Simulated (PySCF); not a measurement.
```yaml
atoms:
  - { symbol: C, position_ang: [0.7347, 1.2589, 0.0444] }
  - { symbol: C, position_ang: [-0.6526, 1.1664, 0.0713] }
  - { symbol: C, position_ang: [-1.2418, -0.0802, -0.0098] }
  - { symbol: N, position_ang: [-0.4869, -1.1755, -0.1179] }
  - { symbol: C, position_ang: [0.8464, -1.1185, -0.1466] }
  - { symbol: C, position_ang: [1.4939, 0.0986, -0.0634] }
  - { symbol: H, position_ang: [1.2184, 2.2218, 0.1057] }
  - { symbol: H, position_ang: [-1.2675, 2.0484, 0.1530] }
  - { symbol: H, position_ang: [-2.3134, -0.2135, 0.0100] }
  - { symbol: H, position_ang: [-0.9493, -2.1085, -0.1669] }
  - { symbol: H, position_ang: [1.3815, -2.0524, -0.2372] }
  - { symbol: H, position_ang: [2.5713, 0.1393, -0.0841] }
  - { symbol: Cl, position_ang: [-1.8076, -4.0021, -0.0863] }
  - { symbol: H, position_ang: [-1.7220, -4.2252, -1.3446] }
```

Geometry: GFN2-xTB.

Theory: PySCF 2.14.0, PBE0-D3(BJ)/def2-SVPD, SCF density, gas phase.

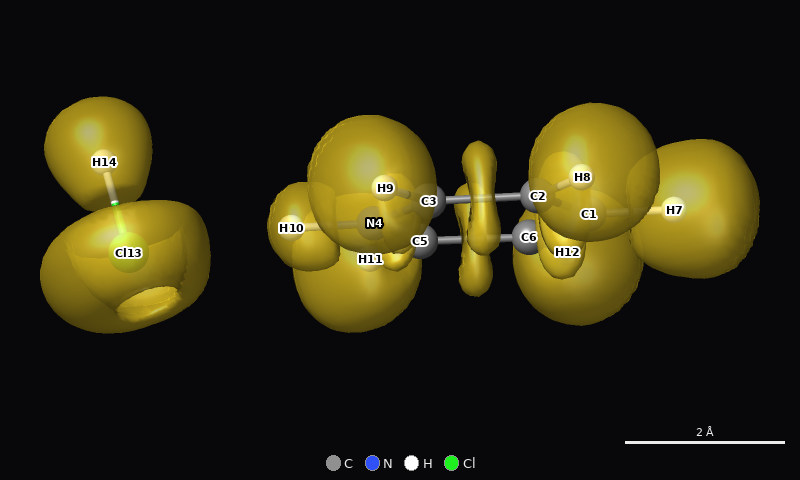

C₅H₆N···HCl (SMILES c1cc[nH+]cc1.Cl) (charge +1). Isosurface of the ELF at 0.85 (yellow), seen from one side. Core shells and regions of very low density are left out.

Q: Where are the electrons localised?

A: At this value the surface marks out four regions between bonded C–C atoms (shared pairs), two regions between bonded C–N atoms (shared pairs), seven regions around hydrogen nuclei and one ring or bowl of non-bonding electrons around Cl. Along the contacts the grid gives the following. Cl13···H10 (2.08 Å): the ELF dips to about 0.20 between them (a closed-shell contact with the geometry of a hydrogen bond). C–N (1.33 Å): the ELF peaks at about 0.95 between the atoms, as expected for a covalent bond.

The PySCF run behind this (14 atoms in its input) took 2.3 min of wall time on one thread of Intel Xeon at 2.5 GHz, with a peak memory of 0.78 GiB. The host was shared with other jobs.
